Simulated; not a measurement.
# The crystal structure of In₂O

In₂O in the tetragonal space group P4₁22, a = 5.413 Å and c = 8.781 Å. Cell and atoms were relaxed with PBEsol.

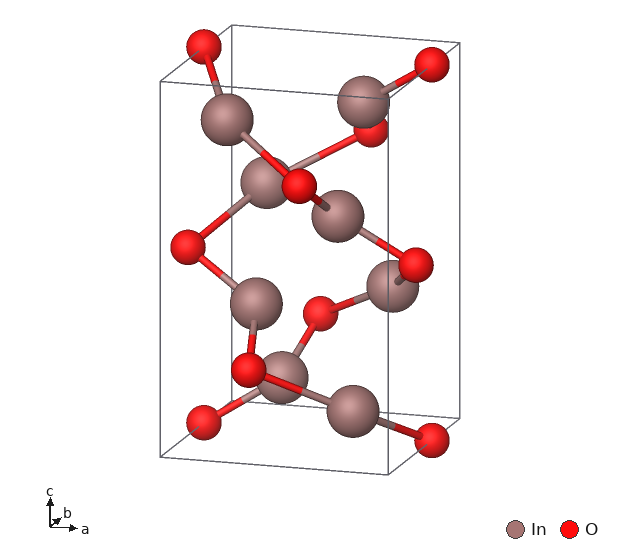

Thin lines mark the conventional cell.

Around each In lie two O, 2.09–2.66 Å away. Each O is bound to four In. Taken together, the bonds run through the whole crystal in three dimensions.

With 4 formula units in a cell of 257.3 Å³ the density is 6.34 g/cm³. This arrangement was built for the calculation; it isn't taken from a measured crystal.

Measured cost: 2.1 min on 8 threads of Intel Xeon Platinum 8488C (Sapphire Rapids), shared host (cell relaxation, PBEsol, In2O, 12 atoms, k-mesh 8×8×4, cutoff 420 eV).
